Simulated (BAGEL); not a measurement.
# Si2H4ClO (SMILES O[Si]([SiH3])Cl) at 5 levels

We compute a comparison of 5 runs (UHF/STO-3G, UHF/3-21G, UHF/6-31G*, ROHF/def2-SVP, UHF/def2-SVP) of Si2H4ClO. 

Program for the calculation: BAGEL 1.2.2.

12 further runs of the same task are left out: 12 set aside as unsound or not needed.

**1. The molecule**

Si2H4ClO: 8 atoms, total charge 0, spin state doublet. SMILES: `O[Si]([SiH3])Cl`. The Si3–H7 distance was set to 2.678 Å, away from the relaxed value. At this shape a bond of the SMILES string is far longer than usual.

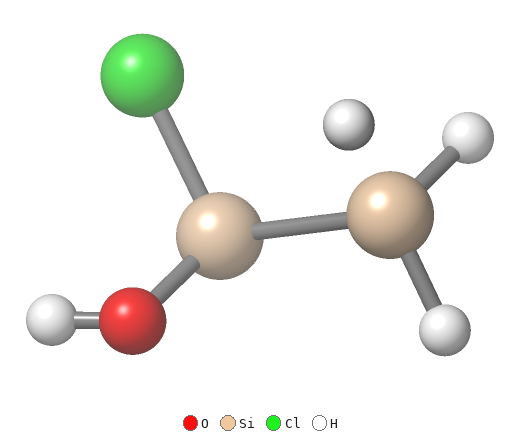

The structure, seen from a chosen angle (oxygen red, silicon light orange, chlorine green, hydrogen white).

**2. The energy at UHF/STO-3G (density fitting with qzvpp-jkfit) (run 1)**

Contents of job.json:

```json
{ "bagel" : [

{
  "title" : "molecule",
  "basis" : "sto-3g",
  "df_basis" : "qzvpp-jkfit",
  "angstrom" : true,
  "geometry" : [
    { "atom" : "O", "xyz" : [   -1.333821,   -0.190292,   -2.008419 ] },
    { "atom" : "Si", "xyz" : [   -1.516321,   -1.222092,   -0.739319 ] },
    { "atom" : "Si", "xyz" : [   -1.160621,    0.004308,    1.236681 ] },
    { "atom" : "Cl", "xyz" : [   -0.091721,   -2.729392,   -0.877419 ] },
    { "atom" : "H", "xyz" : [   -1.168821,   -0.562092,   -2.878019 ] },
    { "atom" : "H", "xyz" : [   -2.193221,    1.069208,    1.323881 ] },
    { "atom" : "H", "xyz" : [    1.281600,    1.100500,    1.304000 ] },
    { "atom" : "H", "xyz" : [   -1.322821,   -0.937592,    2.373581 ] }
  ]
},
{
  "title" : "uhf",
  "nopen" : 1
},
{
  "title" : "print",
  "file" : "orbitals.molden",
  "orbitals" : true
}

]}
```

Launch:

```
$ BAGEL_NUM_THREADS=1 BAGEL job.json > job.out
```

What it wrote:

```text
* using 1 threads per process

  ===============================================================
  ===============================================================

  *** Geometry ***

  { "atom" : "O", "xyz" : [     -2.520556,     -0.359600,     -3.795362 ] },
  { "atom" : "Si", "xyz" : [     -2.865431,     -2.309419,     -1.397110 ] },
  { "atom" : "Si", "xyz" : [     -2.193256,      0.008141,      2.336988 ] },
[... 4 lines of this table left out ...]
  { "atom" : "H", "xyz" : [     -2.499769,     -1.771792,      4.485418 ] },

  Number of auxiliary basis functions:      533

  Since a DF basis is specified, we compute 2- and 3-index integrals:
    o Being stored without compression. Storage requirement is 0.006 GB

  Number of basis functions:       36
  Number of electrons      :       57

    * METHOD: MOLECULE                             0.23

  *** Open-shell HF ***

  === Nuclear Repulsion ===
   258.9125270492

      * DIIS with orbital gradients will be used.

  === UHF iteration (sto-3g) ===
      0      -1101.54148114          0.03040214           0.09
      1      -1101.66710341          0.01890662           0.09
      2      -1101.73787869          0.01011732           0.09
[... 22 lines of this table left out ...]
     25      -1101.85265425          0.00000000           0.08
    * SCF iteration converged.

    * S^2 (UHF) is 1.4846

    * Permanent dipole moment:
           (    0.763637,    -0.615490,    -0.046784) a.u.

    * METHOD: UHF                                  2.27

    * METHOD: PRINT                                0.00

  ===============================================================
```

Run time: 2.7 s. Hardware: 1 thread of Arm Neoverse V2, shared host.

**3. A single-point energy at UHF/3-21G (density fitting with qzvpp-jkfit) (run 2)**

Contents of calc.json:

```json
{ "bagel" : [

{
  "title" : "molecule",
  "basis" : "3-21g",
  "df_basis" : "qzvpp-jkfit",
  "angstrom" : true,
  "geometry" : [
    { "atom" : "O", "xyz" : [      -1.333821,      -0.190292,      -2.008419 ] },
    { "atom" : "Si", "xyz" : [      -1.516321,      -1.222092,      -0.739319 ] },
    { "atom" : "Si", "xyz" : [      -1.160621,       0.004308,       1.236681 ] },
    { "atom" : "Cl", "xyz" : [      -0.091721,      -2.729392,      -0.877419 ] },
    { "atom" : "H", "xyz" : [      -1.168821,      -0.562092,      -2.878019 ] },
    { "atom" : "H", "xyz" : [      -2.193221,       1.069208,       1.323881 ] },
    { "atom" : "H", "xyz" : [       1.281600,       1.100500,       1.304000 ] },
    { "atom" : "H", "xyz" : [      -1.322821,      -0.937592,       2.373581 ] }
  ]
},

{
  "title" : "uhf",
  "nopen" : 1
},

{
  "title" : "print",
  "file" : "orbitals.molden",
  "orbitals" : true
}

]}
```

Launch:

```
$ BAGEL_NUM_THREADS=1 BAGEL calc.json > calc.out
```

What it wrote:

```text
* using 1 threads per process

  ===============================================================
  ===============================================================

  *** Geometry ***

  { "atom" : "O", "xyz" : [     -2.520556,     -0.359600,     -3.795362 ] },
  { "atom" : "Si", "xyz" : [     -2.865431,     -2.309419,     -1.397110 ] },
  { "atom" : "Si", "xyz" : [     -2.193256,      0.008141,      2.336988 ] },
[... 4 lines of this table left out ...]
  { "atom" : "H", "xyz" : [     -2.499769,     -1.771792,      4.485418 ] },

  Number of auxiliary basis functions:      533

  Since a DF basis is specified, we compute 2- and 3-index integrals:
    o Being stored without compression. Storage requirement is 0.013 GB

  Number of basis functions:       56
  Number of electrons      :       57

    * METHOD: MOLECULE                             0.22

  *** Open-shell HF ***

  === Nuclear Repulsion ===
   258.9125270492

      * DIIS with orbital gradients will be used.

  === UHF iteration (3-21g) ===
      0      -1108.59863866          0.04262734           0.14
      1      -1108.71967739          0.02721204           0.13
      2      -1108.76134810          0.01789986           0.13
[... 16 lines of this table left out ...]
     19      -1108.80981588          0.00000001           0.13
    * SCF iteration converged.

    * S^2 (UHF) is 1.3815

    * Permanent dipole moment:
           (    0.636552,    -0.368708,     0.203134) a.u.

    * METHOD: UHF                                  2.83

    * METHOD: PRINT                                0.01

  ===============================================================
```

Wall time 3.3 s (1 thread of Arm Neoverse V2, shared host); peak memory 0.097 GiB.

Runs 3 to 4 aren't shown in full; the table further down has their settings and results.

**4. The energy at UHF/def2-SVP (density fitting with qzvpp-jkfit) (run 5)**

Contents of job.json:

```json
{ "bagel": [

{
  "title": "molecule",
  "basis": "svp",
  "df_basis": "qzvpp-jkfit",
  "angstrom": true,
  "geometry": [
    { "atom": "O", "xyz": [      -1.333821,      -0.190292,      -2.008419 ] },
    { "atom": "Si", "xyz": [      -1.516321,      -1.222092,      -0.739319 ] },
    { "atom": "Si", "xyz": [      -1.160621,       0.004308,       1.236681 ] },
    { "atom": "Cl", "xyz": [      -0.091721,      -2.729392,      -0.877419 ] },
    { "atom": "H", "xyz": [      -1.168821,      -0.562092,      -2.878019 ] },
    { "atom": "H", "xyz": [      -2.193221,       1.069208,       1.323881 ] },
    { "atom": "H", "xyz": [       1.281600,       1.100500,       1.304000 ] },
    { "atom": "H", "xyz": [      -1.322821,      -0.937592,       2.373581 ] }
  ]
},

{
  "title": "uhf",
  "nopen": 1
},

{
  "title": "print",
  "file": "orbitals.molden",
  "orbitals": true
}

]}
```

Launch:

```
$ BAGEL_NUM_THREADS=1 BAGEL job.json > job.out
```

What it wrote:

```text
* using 1 threads per process

  ===============================================================
  ===============================================================

  *** Geometry ***

  { "atom" : "O", "xyz" : [     -2.520556,     -0.359600,     -3.795362 ] },
  { "atom" : "Si", "xyz" : [     -2.865431,     -2.309419,     -1.397110 ] },
  { "atom" : "Si", "xyz" : [     -2.193256,      0.008141,      2.336988 ] },
[... 4 lines of this table left out ...]
  { "atom" : "H", "xyz" : [     -2.499769,     -1.771792,      4.485418 ] },

  Number of auxiliary basis functions:      533

  Since a DF basis is specified, we compute 2- and 3-index integrals:
    o Being stored without compression. Storage requirement is 0.033 GB

  Number of basis functions:       88
  Number of electrons      :       57

    * METHOD: MOLECULE                             0.27

  *** Open-shell HF ***

  === Nuclear Repulsion ===
   258.9125270492

      * DIIS with orbital gradients will be used.

  === UHF iteration (svp) ===
      0      -1113.86575808          0.03379123           0.23
      1      -1113.99812380          0.02400958           0.23
      2      -1114.05531938          0.01594720           0.23
[... 17 lines of this table left out ...]
     20      -1114.12079151          0.00000001           0.23
    * SCF iteration converged.

    * S^2 (UHF) is 1.3965

    * Permanent dipole moment:
           (    0.415458,    -0.013272,     0.339340) a.u.

    * METHOD: UHF                                  5.14

    * METHOD: PRINT                                0.01

  ===============================================================
```

Run time: 5.7 s. Hardware: 1 thread of Arm Neoverse V2, shared host; peak memory 0.14 GiB.

**5. All runs side by side**

| run | level | energy (Eh) | dipole moment (D) | ⟨S²⟩ | wall time |
| --- | --- | --- | --- | --- | --- |
| 1 | UHF/STO-3G (density fitting with qzvpp-jkfit) | -1101.852654 | 2.50 | 1.485 | 2.7 s |
| 2 | UHF/3-21G (density fitting with qzvpp-jkfit) | -1108.809816 | 1.94 | 1.381 | 3.3 s |
| 3 | UHF/6-31G* (density fitting with qzvpp-jkfit, spherical functions) | -1114.450365 | 1.47 | 1.399 | 4.8 s |
| 4 | ROHF/def2-SVP (density fitting with qzvpp-jkfit) | -1114.080233 | 3.30 | 0.750 | 5.7 s |
| 5 | UHF/def2-SVP (density fitting with qzvpp-jkfit) | -1114.120792 | 1.36 | 1.397 | 5.7 s |

**6. Outcome**

| quantity | value |
| --- | --- |
| run 5: total energy | -1114.12079 Eh |
| run 5: dipole moment | 1.36 D |
| run 5: ⟨S²⟩ | 1.397 |

What this shows: The dipole moment (its size) runs from 1.36 D (UHF/def2-SVP) to 3.30 D (ROHF/def2-SVP). In run 1 the basis is minimal, so the values are rough. Spin contamination of the reference: run 1 ⟨S²⟩ = 1.48, run 3 ⟨S²⟩ = 1.40, run 5 ⟨S²⟩ = 1.40, run 2 ⟨S²⟩ = 1.38. Where it is this large, the reference is a mixture of spin states, and values that rest on it are in doubt. All runs together took 22 s, the longest 5.7 s.
